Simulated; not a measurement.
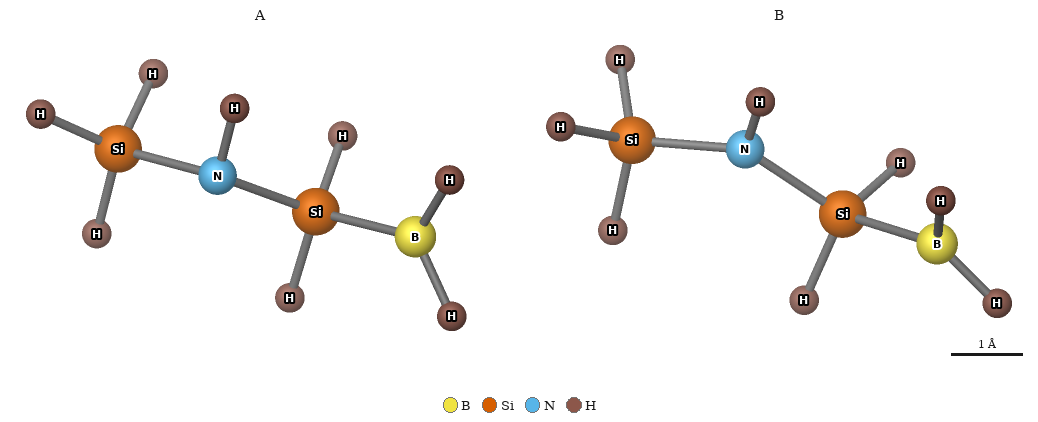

Two geometries of BSi$_{2}$NH$_{8}$ (coarse preliminary run), drawn at one scale. One is the start of a relaxation, the other its converged end. The picture is a ball-and-stick view, seen from a free direction.

Computed with RKS PBE-D4/def2-SVP. Set-up: force threshold 0.03 eV/Å; at most 200 steps.

> Which one is relaxed?

Structure B is the relaxed one. The start comes from a force field. The atom that moves furthest after the best rigid fit is an H atom (0.77 Å). Largest moves by element: H 0.77 Å, N 0.58 Å, B 0.20 Å, Si 0.14 Å. Some distances before and after: B–Si 1.881 → 2.007 Å, H–Si 1.397 → 1.506 Å, N–Si 1.832 → 1.753 Å, H–N 1.103 → 1.025 Å. Among the angles between lasting bonds that change: Si–N–Si 110.3° → 128.6°, Si–N–H 105.4° → 115.7°, N–Si–H 105.9° → 114.5°. Among other motions, groups turn about B–Si by about 45°. Over 10 accepted moves (14 points after the start) the energy falls by 18.4 kcal/mol. Largest force component: 2.8 eV/Å at the start, 0.0045 eV/Å at the end. The line search rejected the trial steps at points 4, 8, 10, 13 of the run, counted from 0. The forces were under the threshold at step 11 (counted from 0), but the run went on from there. Cost: 19 s on 4 threads of Arm Neoverse V1 (shared host).
